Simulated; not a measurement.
## PtS2: single-point calculation

System: PtS2 (6 atoms in the cell).
Method: DFT, PBE, plane waves, PAW.

The structure was made by a generator, so it may or may not be a known phase.

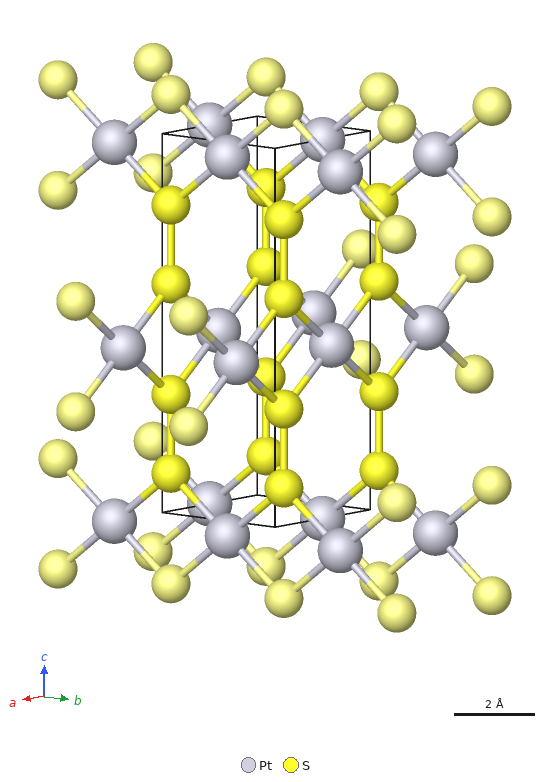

The structure (ball-and-stick view of the cell of the calculation, repeated 2 × 2 × 1, seen at an oblique angle; neighbours outside the cell are drawn fainter). Near neighbours in the crystal (not all of them lie inside the picture): Pt has 4 S at 2.34 Å; S has 2 Pt at 2.34 Å and 1 S at 2.02 Å.

**Input**
```yaml
crystal:
  lattice:
    - [3.7372719829, 0.0, 0.0]
    - [0.0, 3.7372719829, 0.0]
    - [0.0, 0.0, 9.7008037757]
  atoms:
    - { symbol: Pt, position: [0.5, 0.0, 0.0] }
    - { symbol: Pt, position: [0.0, 0.5, 0.5] }
    - { symbol: S, position: [0.5, 0.5, 0.8541680451] }
    - { symbol: S, position: [0.5, 0.5, 0.6458319549] }
    - { symbol: S, position: [0.5, 0.5, 0.1458319549] }
    - { symbol: S, position: [0.5, 0.5, 0.3541680451] }
basis:
  ecutwfc: 420
kpoints:
  mp_grid: { grid: [10, 10, 4] }
hamiltonian:
  xc: pbe
scf:
  occupations: { method: gaussian, width: 0.1 }
  conv_thr: 400
  max_iter: 75
output:
  forces: true
  eigenvalues: true
  stress: true
```

Launch command:
```bash
dft run input.yaml --threads 1 --pin off --max-ram 2560MiB --backend cpu --events-out ev --progress --plain --runs-dir out
```

**Output**
```
Error: YAML parse error: error: line 21 column 3: unknown field `conv_thr`, expected one of max_iter, algorithm, n_extra_bands, self_checks, convergence, lower_state_search, omitted_lower_state_checks, lower_solution_reach, mixing, occupations, eigensolver, initial_density, exx
  --> <input>:21:3
   |
19 | scf:
20 |   occupations: { method: gaussian, width: 0.1 }
21 |   conv_thr: 400
   |   ^ unknown field `conv_thr`, expected one of max_iter, algorithm, n_extra_bands, self_checks, convergence, lower_state_search, omitted_lower_state_checks, lower_solution_reach, mixing, occupations, eigensolver, initial_density, exx
22 |   max_iter: 75
23 | output:
   |
```

**What the run reported**

```tsv
quantity	value
outcome	refused by the program
space group (tolerance 0.01 Å)	P4₂/mmc (131)
hardware	1 thread of Arm Neoverse V2, 64 GiB of memory available, shared host
```

This input holds a deliberate fault: a keyword of another program (`scf.conv_thr`). The program refused the input: “YAML parse error: error: line 21 column 3: unknown field `conv_thr`, expected one of max_iter, algorithm, n_extra_bands, self_checks, convergence, lower_state_search, omitted_lower_state_checks, lower_solution_reach, mixing, occupations, eigensolver, initial_density, exx --> <input>:21:3 | 19 | scf: 20 | occupations: …”

The run behind this (6 atoms in its input) lasted 0.02 s of wall time on one thread of Arm Neoverse V2. The machine was shared, and the program was a development build.
